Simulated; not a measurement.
# LuTi3F: one candidate of a structure search, part 2 of 3

Where does this trial cell of LuTi3F go when cell and atoms are let free?

DFT PBE, scalar-relativistic, plane waves, PAW. Earlier steps stand in the parts before.

### Step 3. Rough relaxation on the coarse mesh

input.yaml, as its differences from that of step 2:

```diff
@@ -27 +27,6 @@
   spin_polarized: true
+relax:
+  adjacent_minimum: "off"
+  f_tol: 0.04
+  max_steps: 70
+  cell: { stress_tol: 0.4 }
```

On the command line:

```sh
> dft run input.yaml --threads 1 --pin off --max-ram 2560MiB --backend cpu --events-out ev --progress --plain --runs-dir out
```

Log:

```text
Warning: RAYON_NUM_THREADS=1 ignored (pool sized by the plan → 1); use --threads N
Lu: projections on atomic orbitals take those of the free atom [Kr 4d10] 4f14 5s2 5p6 5d1 6s2, of charge +0.00 (hamiltonian.pseudopotentials.projection_atoms); the dataset's partial waves leave at most 5.1e-5 of an orbital's norm unspanned inside its sphere
Engine: dft, x86_64-unknown-linux-gnu
Pseudopotentials: kind: paw
Pseudopotential: Lu, paw, valence charge 25, recommended cutoff 420 eV (normal), Lu.paw
Pseudopotential: Ti, paw, valence charge 12, recommended cutoff 420 eV (normal), Ti.paw
Pseudopotential: F, paw, valence charge 7, recommended cutoff 420 eV (normal), F.paw
Functional definition: PBE
  parameter kappa = 0.804
  parameter beta = 0.06672455060314922
  exchange = pbe_x(kappa = kappa, mu = beta*pi^2/3)
  correlation = pbe_c(beta = beta)
Crystal: 5 atoms, lattice volume = 63.075 Å³
Basis set: ecut = 420 eV, 1231 PW (Γ), exchange–correlation on 60×60×54 points (8 copies of the dense FFT grid, shifted against one another)
Bands: 43, of which v1, the nominal top of the filled ones, is band 34 counted from 1 (33 counted from 0)
Symmetry: 8 space group operations
Space group: Cmmm (ITA 65), of the structure as read, at distance tolerance 4.0e-5 Å
Magnetic group: BNS 65.481 (UNI 579), of the structure as read, at distance tolerance 4.0e-5 Å
k-points: 21 of 64
Non-local potential: Lu, projectors of the file, l = 0: 3, l = 1: 2, l = 2: 2, l = 3: 3
Non-local potential: Ti, projectors of the file, l = 0: 3, l = 1: 2, l = 2: 3, l = 3: 1
Non-local potential: F, projectors of the file, l = 0: 2, l = 1: 2, l = 2: 1
PAW form: soft (Blöchl's): semilocal exchange-correlation on the pseudo side does not see the compensation charge
PAW one-centre angular grid: Lu, 590 points (default); XC on 64 Gauss nodes
PAW one-centre angular grid: Ti, 590 points (default); XC on 64 Gauss nodes
PAW one-centre angular grid: F, 110 points (default); XC on 64 Gauss nodes
Initial density: superposition of atomic densities (chi_scale 0.1, normalization cell, long waves kept (reshape's long-wave potential 0.02 eV rms))
Starting moments: Σ|m| = 3 μB on 3 of 5 sites
Initial wavefunctions: pseudopotential atomic-orbital guess
Functional: x = pbe(κ = 0.804, μ = 0.2195149727645171), c = pbe(β = 0.06672455060314922)
SCF iter   1: F=—  HF=-23103.571168 eV  |F-HF|=—  |Δ(HF+E_count)|=         —  Δρ=3.42e-1 (↑3.25e-1 ↓3.42e-1)  dr2=4.77e2  dr2_m=5.39e-1  M=1.785 μB ∫|m|=1.858 μB  β_m=0.30  ethr=3.10e-3  ⟨swp⟩=7.2  Hψ=9735  notcnv=0
preconditioner: auto → Kerker (q_TF=auto, 2.763 Å⁻¹)  [metal: Δε(μ)=0.018 eV  Ē_g=9.525 eV  σ=0.100 eV  W_gap=0.10  n_scr=22 (ndim 8)  ℏωp=28.1 eV  f_vac=0.000  D(μ)=6.53/eV (n_scr^D=82)]
spin=Collinear: Kerker preconditioning applied to the charge; magnetization (m = ρ↑ − ρ↓) channel mixes plain (no charge-response kernel on spin).
SCF iter   2: F=—  HF=-23034.064986 eV  |F-HF|=—  |Δ(HF+E_count)|=    6.95e1  Δρ=1.09e-1 (↑1.09e-1 ↓1.03e-1)  dr2=6.92e1  dr2_m=5.60e-1  M=1.229 μB ∫|m|=1.459 μB  β_m=0.30  ethr=3.10e-3  ⟨swp⟩=8.9  Hψ=8815  notcnv=0  defer=92
SCF iter   3: F=—  HF=-23025.831085 eV  |F-HF|=—  |Δ(HF+E_count)|=    8.23e0  Δρ=9.03e-2 (↑9.03e-2 ↓8.25e-2)  dr2=2.07e1  dr2_m=3.37e-1  M=1.295 μB ∫|m|=1.330 μB  β_m=0.30  ethr=3.10e-3  ⟨swp⟩=7.1  Hψ=5901  notcnv=0  defer=92
SCF iter   4: F=—  HF=-23022.897464 eV  |F-HF|=—  |Δ(HF+E_count)|=    2.93e0  Δρ=4.64e-2 (↑4.37e-2 ↓4.64e-2)  dr2=1.01e1  dr2_m=2.06e-1  M=1.114 μB ∫|m|=1.151 μB  β_m=0.30  ethr=3.10e-3  ⟨swp⟩=5.0  Hψ=4000  notcnv=0  defer=83
SCF iter   5: F=—  HF=-23020.408537 eV  |F-HF|=—  |Δ(HF+E_count)|=    2.49e0  Δρ=3.47e-2 (↑2.11e-2 ↓3.47e-2)  dr2=2.32e0  dr2_m=1.40e-1  M=0.950 μB ∫|m|=0.963 μB  β_m=0.30  ethr=3.10e-3  ⟨swp⟩=6.2  Hψ=4532  notcnv=0  defer=84
SCF iter   6: F=—  HF=-23020.417234 eV  |F-HF|=—  |Δ(HF+E_count)|=   8.70e-3  Δρ=3.09e-2 (↑3.09e-2 ↓2.75e-2)  dr2=1.07e0  dr2_m=1.05e-1  M=0.838 μB ∫|m|=0.849 μB  β_m=0.30  ethr=3.10e-3  ⟨swp⟩=4.9  Hψ=3805  notcnv=0  defer=86
SCF iter   7: F=—  HF=-23020.415983 eV  |F-HF|=—  |Δ(HF+E_count)|=   1.25e-3  Δρ=2.88e-2 (↑2.88e-2 ↓2.00e-2)  dr2=1.37e0  dr2_m=7.18e-2  M=0.765 μB ∫|m|=0.769 μB  β_m=0.30  ethr=1.57e-3  ⟨swp⟩=5.5  Hψ=5133  notcnv=0  defer=98
SCF iter   8: F=—  HF=-23020.274028 eV  |F-HF|=—  |Δ(HF+E_count)|=   1.42e-1  Δρ=1.75e-2 (↑1.75e-2 ↓1.54e-2)  dr2=3.00e-1  dr2_m=4.72e-2  M=0.657 μB ∫|m|=0.664 μB  β_m=0.30  ethr=1.57e-3  ⟨swp⟩=4.7  Hψ=4454  notcnv=0  defer=100
Mixer restart at iter 8: flushing history
spin-set hold released at iteration 8 (site moments contracting): the magnetisation degrees of freedom join the quasi-Newton model from the next iteration; the mixer history was flushed
SCF iter   9: F=—  HF=-23020.246211 eV  |F-HF|=—  |Δ(HF+E_count)|=   2.78e-2  Δρ=1.06e-2 (↑1.06e-2 ↓6.72e-3)  dr2=3.49e-2  dr2_m=3.16e-2  M=0.588 μB ∫|m|=0.594 μB  β_m=0.42  ethr=4.42e-4  ⟨swp⟩=2.9  Hψ=3446  notcnv=0  defer=92
SCF iter  10: F=—  HF=-23020.272746 eV  |F-HF|=—  |Δ(HF+E_count)|=   2.65e-2  Δρ=6.75e-3 (↑6.75e-3 ↓5.41e-3)  dr2=3.01e-2  dr2_m=1.34e-2  M=0.499 μB ∫|m|=0.503 μB  β_m=0.54  ethr=5.13e-5  ⟨swp⟩=3.2  Hψ=4480  notcnv=0  defer=92
SCF iter  11: F=—  HF=-23020.289325 eV  |F-HF|=—  |Δ(HF+E_count)|=   1.66e-2  Δρ=3.42e-3 (↑2.86e-3 ↓3.42e-3)  dr2=4.04e-3  dr2_m=4.64e-3  M=0.406 μB ∫|m|=0.410 μB  β_m=0.57  ethr=4.43e-5  ⟨swp⟩=3.2  Hψ=4394  notcnv=0  defer=86
SCF iter  12: F=—  HF=-23020.288893 eV  |F-HF|=—  |Δ(HF+E_count)|=   4.32e-4  Δρ=2.35e-3 (↑1.97e-3 ↓2.35e-3)  dr2=5.92e-3  dr2_m=7.93e-4  M=0.288 μB ∫|m|=0.291 μB  β_m=0.60  ethr=5.94e-6  ⟨swp⟩=3.2  Hψ=4514  notcnv=0  defer=87
SCF iter  13: F=—  HF=-23020.288636 eV  |F-HF|=—  |Δ(HF+E_count)|=   2.57e-4  Δρ=1.34e-3 (↑1.34e-3 ↓1.26e-3)  dr2=3.46e-3  dr2_m=4.43e-4  M=0.238 μB ∫|m|=0.240 μB  β_m=0.60  ethr=5.94e-6  ⟨swp⟩=2.4  Hψ=3681  notcnv=0  defer=84
SCF iter  14: F=—  HF=-23020.289012 eV  |F-HF|=—  |Δ(HF+E_count)|=   3.77e-4  Δρ=9.67e-4 (↑7.65e-4 ↓9.67e-4)  dr2=3.30e-4  dr2_m=3.93e-4  M=0.215 μB ∫|m|=0.217 μB  β_m=0.80  ethr=5.10e-6  ⟨swp⟩=2.4  Hψ=2696  notcnv=0  defer=84
SCF iter  15: F=—  HF=-23020.289793 eV  |F-HF|=—  |Δ(HF+E_count)|=   7.81e-4  Δρ=8.75e-4 (↑8.75e-4 ↓6.33e-4)  dr2=2.26e-4  dr2_m=2.69e-4  M=0.178 μB ∫|m|=0.179 μB  β_m=0.90  ethr=4.85e-7  ⟨swp⟩=2.9  Hψ=3887  notcnv=0  defer=83
SCF iter  16: F=—  HF=-23020.290409 eV  |F-HF|=—  |Δ(HF+E_count)|=   6.15e-4  Δρ=3.66e-4 (↑3.66e-4 ↓3.11e-4)  dr2=2.05e-5  dr2_m=6.30e-5  M=0.096 μB ∫|m|=0.097 μB  β_m=0.95  ethr=3.32e-7  ⟨swp⟩=2.8  Hψ=3302  notcnv=0  defer=83
SCF iter  17: F=—  HF=-23020.290084 eV  |F-HF|=—  |Δ(HF+E_count)|=   3.24e-4  Δρ=1.60e-4 (↑1.58e-4 ↓1.60e-4)  dr2=1.26e-5  dr2_m=1.16e-5  M=0.042 μB ∫|m|=0.042 μB  β_m=0.98  ethr=3.02e-8  ⟨swp⟩=3.5  Hψ=4536  notcnv=0  defer=83
SCF iter  18: F=—  HF=-23020.290140 eV  |F-HF|=—  |Δ(HF+E_count)|=   5.53e-5  Δρ=9.67e-5 (↑9.67e-5 ↓9.38e-5)  dr2=2.01e-5  dr2_m=4.90e-7  M=0.005 μB ∫|m|=0.006 μB  β_m=0.84  ethr=1.86e-8  ⟨swp⟩=3.3  Hψ=3603  notcnv=0  defer=83
SCF iter  19: F=—  HF=-23020.290138 eV  |F-HF|=—  |Δ(HF+E_count)|=   1.40e-6  Δρ=2.34e-5 (↑2.34e-5 ↓2.03e-5)  dr2=5.57e-7  dr2_m=1.31e-7  M=-0.002 μB ∫|m|=0.002 μB  β_m=0.92  ethr=1.86e-8  ⟨swp⟩=2.2  Hψ=2974  notcnv=0  defer=83
SCF iter  20: F=—  HF=-23020.290139 eV  |F-HF|=—  |Δ(HF+E_count)|=   4.05e-7  Δρ=9.51e-6 (↑9.51e-6 ↓8.76e-6)  dr2=1.19e-7  dr2_m=2.22e-8  M=-0.001 μB ∫|m|=0.001 μB  β_m=0.91  ethr=8.18e-10  ⟨swp⟩=3.2  Hψ=3954  notcnv=0  defer=83
iter 21 did not close the SCF: its close was put off for a magnetic moment that had not settled (scf_convergence_deferred on its scf_iter line)
SCF iter  21: F=-23020.290139 eV  HF=-23020.290139 eV  |F-HF|=7.42e-8  |Δ(HF+E_count)|=   3.56e-8  Δρ=3.88e-6 (↑3.88e-6 ↓3.35e-6)  dr2=1.99e-8  dr2_m=2.70e-9  M=-0.000 μB ∫|m|=0.000 μB  β_m=0.84  ethr=1.47e-10  ⟨swp⟩=16.6  Hψ=13325  notcnv=0
iter 22 did not close the SCF: its close was put off for a magnetic moment that had not settled (scf_convergence_deferred on its scf_iter line)
SCF iter  22: F=-23020.290139 eV  HF=-23020.290139 eV  |F-HF|=8.73e-10  |Δ(HF+E_count)|=   4.87e-9  Δρ=1.70e-6 (↑1.70e-6 ↓1.69e-6)  dr2=3.52e-9  dr2_m=7.41e-10  M=-0.000 μB ∫|m|=0.000 μB  β_m=0.85  ethr=2.93e-11  ⟨swp⟩=3.7  Hψ=8083  notcnv=0
iter 23 did not close the SCF: its close was put off for a magnetic moment that had not settled (scf_convergence_deferred on its scf_iter line)
SCF iter  23: F=-23020.290139 eV  HF=-23020.290139 eV  |F-HF|=3.28e-9  |Δ(HF+E_count)|=   2.38e-9  Δρ=1.19e-6 (↑8.90e-7 ↓1.19e-6)  dr2=2.57e-9  dr2_m=2.16e-10  M=-0.000 μB ∫|m|=0.000 μB  β_m=0.81  ethr=5.18e-12  ⟨swp⟩=3.1  Hψ=7536  notcnv=0
iter 24 did not close the SCF: its close was put off for a magnetic moment that had not settled (scf_convergence_deferred on its scf_iter line)
SCF iter  24: F=-23020.290139 eV  HF=-23020.290139 eV  |F-HF|=1.75e-9  |Δ(HF+E_count)|=  2.47e-10  Δρ=8.72e-7 (↑8.72e-7 ↓5.84e-7)  dr2=1.44e-9  dr2_m=6.96e-11  M=-0.000 μB ∫|m|=0.000 μB  β_m=0.70  ethr=3.78e-12  ⟨swp⟩=2.6  Hψ=6355  notcnv=0
SCF iter  25: F=-23020.290139 eV  HF=-23020.290139 eV  |F-HF|=1.46e-11  |Δ(HF+E_count)|=  1.09e-10  Δρ=3.00e-7 (↑3.00e-7 ↓2.34e-7)  dr2=2.89e-11  dr2_m=3.28e-11  M=0.000 μB ∫|m|=0.000 μB  ethr=2.11e-12  ⟨swp⟩=2.5  Hψ=5204  notcnv=0
WARN: the starting moments were not kept: the SCF closed with an absolute magnetisation of 2.7e-5 μB, where they sum to 3 μB in size (3 sites). That is at most 0.1 of that sum. Measured as dr2_m measures the in/out step, that magnetisation stands 9.9e-11 eV from none, at or under the dr2_threshold of 1.0e-7 eV: it is no larger than a step whose dr2_m would equal this threshold. The system may hold no moment; this SCF shows only that its start led to no more than that. To try another start: raise the starting moments (crystal.atoms[].spin, magnetization.per_species, magnetization.initial_magnetization, or on a non-collinear deck that types none of these the spinor_matrix: blocks that start its atoms; where the total moment is fixed, keep their sum and leave initial_magnetization as it is; typed ones take the place of any that the run laid by itself, positive ones on a crystal's lanthanoids without a Hubbard term where scf.initial_density.shell_occupations: [] is typed) or, if the notice of its spin-set hold's release reads "site moments contracting" or "site moments show no strong build", lengthen the hold (scf.mixing.spin_hold: { on: { confirm: 4 } }). Each may lead to a state that holds a moment. A second SCF, from the converged charge density, with the starting moments and any scf.initial_density.shell_occupations laid on it anew, would have followed, and was not run: the deck does not ask for one (magnetization.retry_lost_moments is false, the default). To let it run, set magnetization.retry_lost_moments: true and run the deck again, where that key's refused combinations let it; where memory then withholds it, that run's warning says so.
SCF 1 converged in 25 iterations: F = -23020.290139 eV  dr2 = 2.89e-11
relax step   1: F+E_penalty+E_count = -23020.29013872 eV  Δ(F+E_penalty+E_count) = +0.000e0 eV  max|allowed force component| = 9.782e-30 eV/Å  Δτ_max = 0.0000 Å  P = +93.054 GPa  Ω = 63.075 Å³  (25 SCF iters, dr2 threshold 1.00e-7 eV, accepted)
[... from here on, the SCF cycles and remarks between the steps are left out, and one step in 2 is shown ...]
relax step   2: F+E_penalty+E_count = -23024.34292675 eV  Δ(F+E_penalty+E_count) = -4.053e0 eV  max|allowed force component| = 2.019e-29 eV/Å  Δτ_max = 0.0000 Å  P = +54.703 GPa  Ω = 72.121 Å³  energy of the carried Pulay correction = -3.579e-2 eV  (26 SCF iters, dr2 threshold 5.00e-7 eV, accepted)
relax step   4: F+E_penalty+E_count = -23028.18866068 eV  Δ(F+E_penalty+E_count) = -1.432e0 eV  max|allowed force component| = 1.041e-29 eV/Å  Δτ_max = 0.0000 Å  P = +15.266 GPa  Ω = 91.290 Å³  energy of the carried Pulay correction = -9.803e-2 eV  (22 SCF iters, dr2 threshold 5.00e-7 eV, accepted)
relax step   6: F+E_penalty+E_count = -23028.68251147 eV  Δ(F+E_penalty+E_count) = -1.246e-2 eV  max|allowed force component| = 1.136e-29 eV/Å  Δτ_max = 0.0000 Å  P = -0.333 GPa  Ω = 101.058 Å³  energy of the carried Pulay correction = -1.255e-1 eV  (12 SCF iters, dr2 threshold 5.00e-7 eV, accepted)
relax step   8: F+E_penalty+E_count = -23029.62631113 eV  Δ(F+E_penalty+E_count) = -9.405e-1 eV  max|allowed force component| = 5.782e-29 eV/Å  Δτ_max = 0.0000 Å  P = +11.020 GPa  Ω = 100.477 Å³  stress off target by 1.40e1 GPa  SCF on the basis re-selected at this cell (its energy is not comparable with the rows above)  (14 SCF iters)
relax step  10: F+E_penalty+E_count = -23030.35889474 eV  Δ(F+E_penalty+E_count) = -2.831e-1 eV  max|allowed force component| = 3.503e-28 eV/Å  Δτ_max = 0.0000 Å  P = +3.197 GPa  Ω = 112.630 Å³  energy of the carried Pulay correction = -2.047e-2 eV  (16 SCF iters, dr2 threshold 5.00e-7 eV, accepted)
relax step  12: F+E_penalty+E_count = -23030.80688465 eV  Δ(F+E_penalty+E_count) = -2.474e-1 eV  max|allowed force component| = 5.206e-30 eV/Å  Δτ_max = 0.0000 Å  P = +0.171 GPa  Ω = 116.665 Å³  energy of the carried Pulay correction = -2.943e-2 eV  (21 SCF iters, dr2 threshold 5.00e-7 eV, accepted)
relax step  14: F+E_penalty+E_count = -23031.35059899 eV  Δ(F+E_penalty+E_count) = -2.874e-1 eV  max|allowed force component| = 2.081e-29 eV/Å  Δτ_max = 0.0000 Å  P = -0.835 GPa  Ω = 113.698 Å³  energy of the carried Pulay correction = -2.359e-2 eV  (18 SCF iters, dr2 threshold 5.00e-7 eV, accepted)
relax step  16: F+E_penalty+E_count = -23031.87523477 eV  Δ(F+E_penalty+E_count) = -2.187e-1 eV  max|allowed force component| = 2.840e-30 eV/Å  Δτ_max = 0.0000 Å  P = +1.508 GPa  Ω = 106.783 Å³  energy of the carried Pulay correction = -9.605e-3 eV  (23 SCF iters, dr2 threshold 5.00e-7 eV, accepted)
relax step  18: F+E_penalty+E_count = -23031.91241510 eV  Δ(F+E_penalty+E_count) = -2.181e-2 eV  max|allowed force component| = 1.576e-29 eV/Å  Δτ_max = 0.0000 Å  P = -1.076 GPa  Ω = 109.304 Å³  energy of the carried Pulay correction = -1.441e-2 eV  (15 SCF iters, dr2 threshold 5.00e-7 eV, accepted)
relax step  20: F+E_penalty+E_count = -23032.70031521 eV  Δ(F+E_penalty+E_count) = -7.772e-1 eV  max|allowed force component| = 2.019e-29 eV/Å  Δτ_max = 0.0000 Å  P = +7.313 GPa  Ω = 107.908 Å³  stress off target by 1.63e1 GPa  SCF on the basis re-selected at this cell (its energy is not comparable with the rows above)  (14 SCF iters)
relax step  22: F+E_penalty+E_count = -23033.30294173 eV  Δ(F+E_penalty+E_count) = -2.590e-1 eV  max|allowed force component| = 8.993e-30 eV/Å  Δτ_max = 0.0000 Å  P = +4.112 GPa  Ω = 116.155 Å³  energy of the carried Pulay correction = -1.082e-2 eV  (15 SCF iters, dr2 threshold 5.00e-7 eV, accepted)
relax step  24: F+E_penalty+E_count = -23033.59390479 eV  Δ(F+E_penalty+E_count) = -1.076e-1 eV  max|allowed force component| = 2.461e-29 eV/Å  Δτ_max = 0.0000 Å  P = +1.368 GPa  Ω = 124.461 Å³  energy of the carried Pulay correction = -2.751e-2 eV  (14 SCF iters, dr2 threshold 5.00e-7 eV, accepted)
relax step  26: F+E_penalty+E_count = -23033.73123508 eV  Δ(F+E_penalty+E_count) = -1.086e-1 eV  max|allowed force component| = 3.787e-29 eV/Å  Δτ_max = 0.0000 Å  P = +1.009 GPa  Ω = 128.626 Å³  stress off target by 2.11e0 GPa  SCF on the basis re-selected at this cell (its energy is not comparable with the rows above)  (12 SCF iters)
relax step  28: F+E_penalty+E_count = -23033.75144374 eV  Δ(F+E_penalty+E_count) = -1.628e-3 eV  max|allowed force component| = 4.071e-29 eV/Å  Δτ_max = 0.0000 Å  P = +0.026 GPa  Ω = 133.197 Å³  energy of the carried Pulay correction = -4.067e-3 eV  (12 SCF iters, dr2 threshold 5.00e-7 eV, accepted)
relax step  29: F+E_penalty+E_count = -23033.75592804 eV  Δ(F+E_penalty+E_count) = -4.484e-3 eV  max|allowed force component| = 4.039e-29 eV/Å  Δτ_max = 0.0000 Å  P = +0.035 GPa  Ω = 133.197 Å³  stress off target by 7.77e-2 GPa  SCF on the basis re-selected at this cell (its energy is not comparable with the rows above)  (9 SCF iters)
[... 1 line left out ...]
SCF converged after 9 iterations
Magnetization: -1.0706 μB (33.4647 up, 34.5353 down)
Absolute magnetization: 1.2747 μB (∫|ρ↑−ρ↓|, with the PAW one-centre terms)
Spin contamination: 0.1042 ħ² per cell (⟨S²⟩ above its minimum at these occupations)
Per-site moments (μB) at R_I (Å): [(-0.05598533999494319, 1.1501490935488279), (-0.6537119293273017, 0.8750677020953106), (0.021457021929085753, 0.8750677020953107), (0.021457021929085877, 0.8750677020953107), (-0.01672258831098758, 0.8750677020953106)]
Free energy (F): -23033.755928 eV
Harris-Foulkes:  -23033.755928 eV  (|F-HF|=3.97e-10)
Internal energy: -23033.725170 eV  (E = F + TS)
E sigma→0 (E₀):  -23033.740549 eV
Entropy (-TS):   -0.030758 eV (-6.152 meV/atom)
Fermi energy:    7.355341 eV
--- Per-component energies (eV) ---
  E_band       = -871.924641
  E_kinetic    = 1447.325457
  E_local      = -13163.922336  (includes V_loc(G=0)·N_el)
  E_nonlocal   = 686.839732
  E_hartree    = 5558.185100
  E_xc         = -585.627197
  E_vxc        = -719.985204  (∫ρ·V_xc dr)
  E_paw        = -10724.958635  (= ΣΔE_a)
  E_vpaw       = -238.555707  (= ΣTr[D̂ρ^β])
  E_aug_tail   = 0.002395  (compensation charges beyond the density's cutoff)
  E_ewald      = -6251.569684
  E_smearing   = -0.030758  (= −TS)
  E_closure    = -0.000000  (closes the sum)
  Σ components = -23033.755928   (vs F -23033.755928, Δ=0.00e0)
--- Forces (eV/Å), atoms counted from 1 ---
  atom   1  Lu     0.00000000     0.00000000     0.00000000
  atom   2  Ti     0.00000000     0.00000000     0.00000000
  atom   3  Ti     0.00000000     0.00000000     0.00000000
  atom   4  Ti    -0.00000000    -0.00000000     0.00000000
  atom   5  F     -0.00000000     0.00000000     0.00000000
  max |Σ_I F_I| component: 7.57e-29 eV/Å
--- Stress (GPa, compression-positive) ---
       -0.025239       0.000000       0.000000
        0.000000       0.077691       0.000000
        0.000000       0.000000       0.053237
  P = ⅓ Tr σ = 0.0352 GPa (0.352 kbar)
--- Band table (eV; the first three rows and the last of 42) ---
[... 4 lines left out ...]
--- Relaxed structure (25 steps of the walk, 25 accepted, 4 SCFs on fresh bases) ---
  F+E_penalty+E_count = -23033.75592804 eV   max|allowed force component| = 4.039e-29 eV/Å   (the final SCF, on the basis selected at the relaxed cell)
  cell:  # Å, volume = 133.1974 Å³
    - [2.1213762475037834, -5.629734176699129, 0.0]
    - [2.1213762475037834, 5.629734176699129, 0.0]
    - [0.0, 0.0, 5.576480453570076]
  atoms:
    - { symbol: Lu, position: [8.745408466705104e-35, 4.0389519984164815e-35, 0.0] }
    - { symbol: Ti, position: [9.59515008338317e-35, 4.88869361509455e-35, 0.4999999999999999] }
    - { symbol: Ti, position: [0.0, 0.49999999999999994, 0.0] }
    - { symbol: Ti, position: [0.49999999999999994, 0.0, 0.0] }
    - { symbol: F, position: [0.49999999999999994, 0.49999999999999994, 0.4999999999999999] }
--- Löwdin populations: 5 sites ---
  site symbol       q [e]    m [muB]
     0     Lu     25.2670    -0.0971
     1     Ti     11.3676    -1.0475
     2     Ti     11.7716     0.0482
     3     Ti     11.7716     0.0482
     4      F      7.4979    -0.0125
  spilling = 0.004771 (of n_electrons = 68.000000)
```

It took 10 min on 1 thread of Intel Xeon Platinum 8375C at 2.90GHz (Ice Lake), shared host; peak memory 0.62 GiB.

Step by step:

| step | energy from step 1 (eV/cell) | largest force component (eV/Å) | pressure (GPa) | volume (Å³) |
| --- | --- | --- | --- | --- |
| 1 | 0.0000 | 0.0000 | 93.05 | 63.07 |
| 2 | -4.0528 | 0.0000 | 54.70 | 72.12 |
| 3 | -6.4670 | 0.0000 | 31.50 | 81.33 |
| 4 | -7.8985 | 0.0000 | 15.27 | 91.29 |
| 5 | -8.3799 | 0.0000 | 0.93 | 100.57 |
| 6 | -8.3924 | 0.0000 | -0.33 | 101.06 |
| 7 | -8.3956 | 0.0000 | 0.09 | 100.48 |
| 8 | -9.3362 | 0.0000 | 11.02 | 100.48 |
| 9 | -9.7856 | 0.0000 | 6.47 | 106.82 |
| 10 | -10.0688 | 0.0000 | 3.20 | 112.63 |
| 11 | -10.2693 | 0.0000 | 1.15 | 116.11 |
| 12 | -10.5167 | 0.0000 | 0.17 | 116.67 |
| 13 | -10.7730 | 0.0000 | -0.40 | 115.73 |
| 14 | -11.0605 | 0.0000 | -0.84 | 113.70 |
| 15 | -11.3664 | 0.0000 | -0.55 | 110.71 |
| 16 | -11.5851 | 0.0000 | 1.51 | 106.78 |
| 17 | -11.6005 | 0.0000 | -0.49 | 107.72 |
| 18 | -11.6223 | 0.0000 | -1.08 | 109.30 |
| 19 | -11.6330 | 0.0000 | 0.13 | 107.91 |
| 20 | -12.4102 | 0.0000 | 7.31 | 107.91 |
| 21 | -12.7538 | 0.0000 | 5.72 | 111.89 |
| 22 | -13.0128 | 0.0000 | 4.11 | 116.15 |
| 23 | -13.1962 | 0.0000 | 2.80 | 120.23 |
| 24 | -13.3038 | 0.0000 | 1.37 | 124.46 |
| 25 | -13.3325 | 0.0000 | -0.01 | 128.63 |
| 26 | -13.4411 | 0.0000 | 1.01 | 128.63 |
| 27 | -13.4597 | 0.0000 | 0.33 | 131.64 |
| 28 | -13.4613 | 0.0000 | 0.03 | 133.20 |
| 29 | -13.4658 | 0.0000 | 0.04 | 133.20 |

Step 1 is the start. Steps 8, 20, 26, 29 each repeat the geometry before them on a plane-wave basis chosen anew, so the energy can jump there without any move.

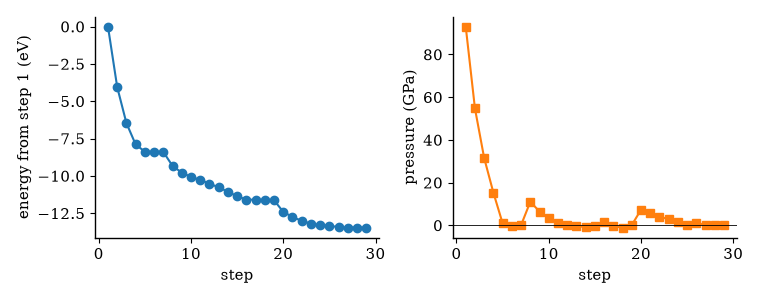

Energy and pressure along the relaxation.

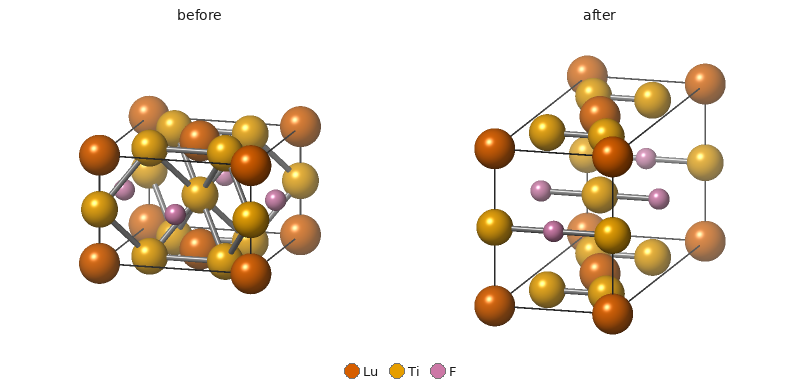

Before and after, at one scale.

Lengths and angles in the start's conventional setting:

|  | before | after | change |
| --- | --- | --- | --- |
| a (Å) | 5.448 | 4.243 | -22.1 % |
| b (Å) | 6.035 | 11.259 | +86.6 % |
| c (Å) | 3.837 | 5.576 | +45.3 % |
| volume (Å³/atom) | 12.61 | 26.64 | +111.2 % |
| shortest distance (Å) | 1.919 | 2.121 | +10.6 % |
| space group (0.01 Å) | Cmmm | Cmmm | same |

Forces and stress were held to the start's 8 operations: a distortion of lower symmetry was not tested.

By site:

```csv
atom,moment in the atom's sphere (μB),Löwdin electrons
Lu1,-0.06,25.27
Ti2,-0.65,11.37
Ti3,0.02,11.77
Ti4,0.02,11.77
F5,-0.02,7.50
```

The Löwdin counts miss 0.32 of the 68 electrons, which the atomic orbitals do not span, so they are no charges.

(Part 2 of 3 ends here.)
